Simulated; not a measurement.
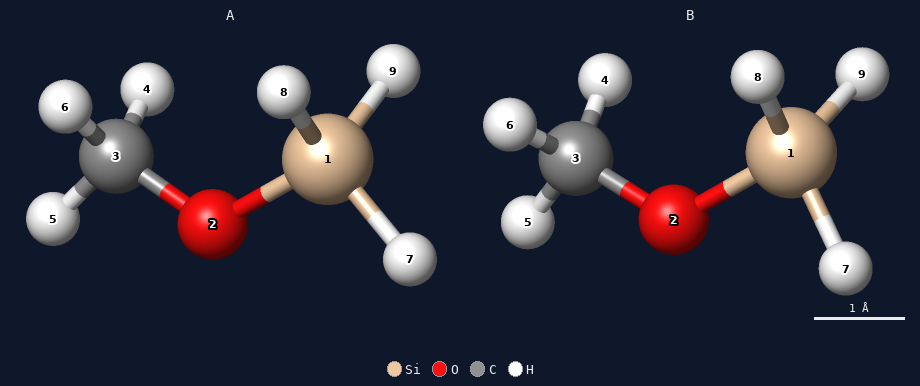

Two geometries of CH6OSi, drawn at one scale. One is the start of a relaxation, the other its converged end. The picture is a ball-and-stick view, seen at a tilt.

Computed with RKS revPBE-D4/def2-SVP. (no spin polarisation; force threshold 0.03 eV/Å; at most 50 steps)

Which geometry has the lower energy?

Structure A is the relaxed one. The run was meant to prepare an end point of a later path (reaction) calculation, from a guessed geometry; whether the relaxed structure still is that end point isn't judged here. The largest move after the best rigid fit is that of H7, 0.30 Å. Largest moves by element: H 0.30 Å, O 0.12 Å, Si 0.08 Å, C 0.04 Å. Some distances before and after: Si1–H7 1.460 → 1.498 Å, Si1–O2 1.674 → 1.685 Å, O2–C3 1.425 → 1.419 Å. Bond angles that change, for instance: O2–Si1–H7 91.6° → 106.1°, H7–Si1–H9 115.6° → 110.3°, H7–Si1–H8 114.9° → 110.2°. After 7 geometry steps the energy has fallen by 0.180 eV. The largest force component goes from 1.1 to 0.017 eV/Å. Cost: 8.8 s on 1 thread of AMD EPYC 9R45 96-Core Processor (Zen 5), with other jobs on the host, peak memory 0.15 GiB.
